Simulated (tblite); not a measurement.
Geometry relaxation, with input and output: CF3

The run: geometry relaxation of CF3, multiplicity 2, SMILES F[C](F)F. Method and program: GFN2-xTB geometry optimisation, gas phase (tblite 0.8.0).

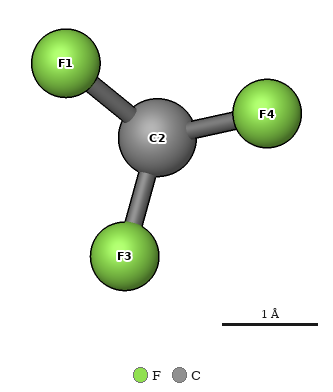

The structure as given in the input (ball-and-stick view, seen at a tilt; atoms are numbered from 1 in the order of the input). Bond lengths as drawn: C–F 1.31 to 1.35 Å.

**Key numbers**

- outcome: converged
- total energy: −442.1837 eV
- hardware: 1 CPU thread, shared host
- peak memory: 0.38 GiB

**The input**
```
{"job": {"kind": "relax", "xc": "GFN2-xTB", "basis": "xTB"}, "charge": 0, "multiplicity": 2}
F      1.110200    -0.621900    -0.392900
C     -0.006100     0.014100     0.025300
F     -1.043700    -0.694500    -0.332300
F     -0.050800     1.224400    -0.527900
```

The first line tells a small driver script what to run in tblite; the rest is the geometry in Å.

Command:
```bash
OMP_NUM_THREADS=1 python <driver script> task.json out
```

**Log**
```
step      E/eV     max force
  0    -442.12960    1.619
  1    -442.16610    0.619
  2    -442.17618    0.386
  3    -442.18272    0.209
  4    -442.18362    0.038
  5    -442.18364    0.011
  6    -442.18365    0.009
```

**Trajectory as extended XYZ (Å, eV, eV/Å), 7 frames, from step=0 to step=6**
```
4
Properties=species:S:1:pos:R:3:forces:R:3 step=0 energy=-442.12960
F     1.1102   -0.6219   -0.3929   -0.5020   0.4420   0.5810
C    -0.0061    0.0141    0.0253    1.0440  -0.0270  -1.2370
F    -1.0437   -0.6945   -0.3323   -0.5380  -0.1840   0.2170
F    -0.0508    1.2244   -0.5279   -0.0040  -0.2300   0.4390
4
Properties=species:S:1:pos:R:3:forces:R:3 step=1 energy=-442.16610
F     1.1031   -0.6156   -0.3846    0.1980   0.0240   0.2150
C     0.0088    0.0137    0.0077    0.0300  -0.1630  -0.5960
F    -1.0514   -0.6971   -0.3292   -0.2290  -0.0220   0.2140
F    -0.0509    1.2211   -0.5216    0.0020   0.1610   0.1660
4
Properties=species:S:1:pos:R:3:forces:R:3 step=2 energy=-442.17618
F     1.1057   -0.6141   -0.3792    0.3660  -0.1140   0.0450
C     0.0118    0.0105   -0.0066   -0.2100  -0.0630  -0.2230
F    -1.0571   -0.6980   -0.3246   -0.1570  -0.0200   0.1250
F    -0.0508    1.2237   -0.5175    0.0010   0.1960   0.0530
4
Properties=species:S:1:pos:R:3:forces:R:3 step=3 energy=-442.18272
F     1.1144   -0.6151   -0.3743    0.1950  -0.0710  -0.0210
C     0.0107    0.0076   -0.0211   -0.1450  -0.0300   0.0060
F    -1.0646   -0.6993   -0.3191   -0.0500   0.0000   0.0290
F    -0.0508    1.2289   -0.5133    0.0010   0.1010  -0.0140
4
Properties=species:S:1:pos:R:3:forces:R:3 step=4 energy=-442.18362
F     1.1190   -0.6161   -0.3731    0.0360  -0.0050  -0.0110
C     0.0090    0.0063   -0.0253   -0.0240  -0.0060   0.0220
F    -1.0675   -0.6997   -0.3172   -0.0140   0.0050  -0.0020
F    -0.0508    1.2315   -0.5122    0.0010   0.0070  -0.0090
4
Properties=species:S:1:pos:R:3:forces:R:3 step=5 energy=-442.18364
F     1.1195   -0.6161   -0.3732    0.0080   0.0070  -0.0030
C     0.0087    0.0062   -0.0251   -0.0020  -0.0050   0.0080
F    -1.0678   -0.6997   -0.3172   -0.0080   0.0060  -0.0020
F    -0.0508    1.2316   -0.5123    0.0010  -0.0070  -0.0030
4
Properties=species:S:1:pos:R:3:forces:R:3 step=6 energy=-442.18365
F     1.1197   -0.6160   -0.3732    0.0000   0.0080   0.0000
C     0.0086    0.0061   -0.0249    0.0030  -0.0040   0.0010
F    -1.0680   -0.6995   -0.3172   -0.0050   0.0050  -0.0010
F    -0.0507    1.2315   -0.5124    0.0010  -0.0090   0.0000
```

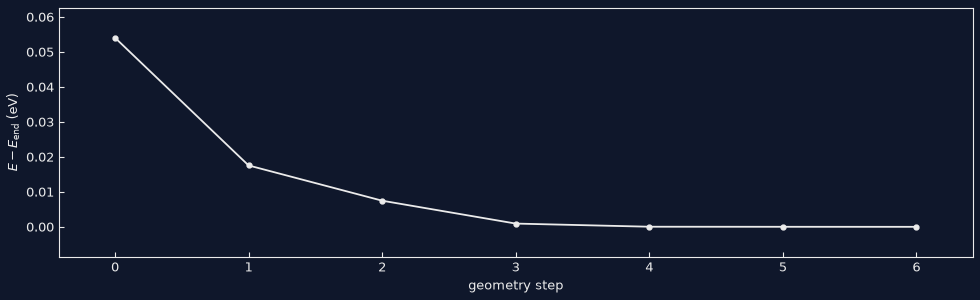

Progress of the relaxation, step by step (steps are counted from 0).

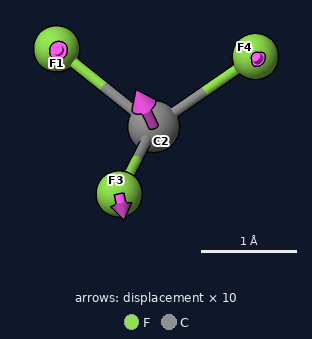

The starting structure with the displacements as pink arrows, magnified 10 times (ball-and-stick view, seen at a tilt). The two geometries are laid on each other by the best rigid fit. The largest move after the best rigid fit is that of C2, 0.053 Å. By element the largest moves are C 0.053 Å, F 0.029 Å. Among the contacts that change: F1–C2 1.351 → 1.320 Å, C2–F3 1.306 → 1.320 Å, C2–F4 1.331 → 1.320 Å. Among the angles that change: F1–C2–F3 108.4° → 112.1°, F1–C2–F4 109.1° → 112.2°. The energy falls by 0.054 eV in 6 geometry steps. Largest force component: 1.2 eV/Å at the start, 0.009 eV/Å at the end. (Atoms are counted from 1 in the order of the input.)

Cost: the GFN2-xTB geometry optimisation behind this (4 atoms in its input) needed 0.02 s of wall time on one thread of AMD EPYC 7B13. The machine was shared with other jobs, which can slow a run.
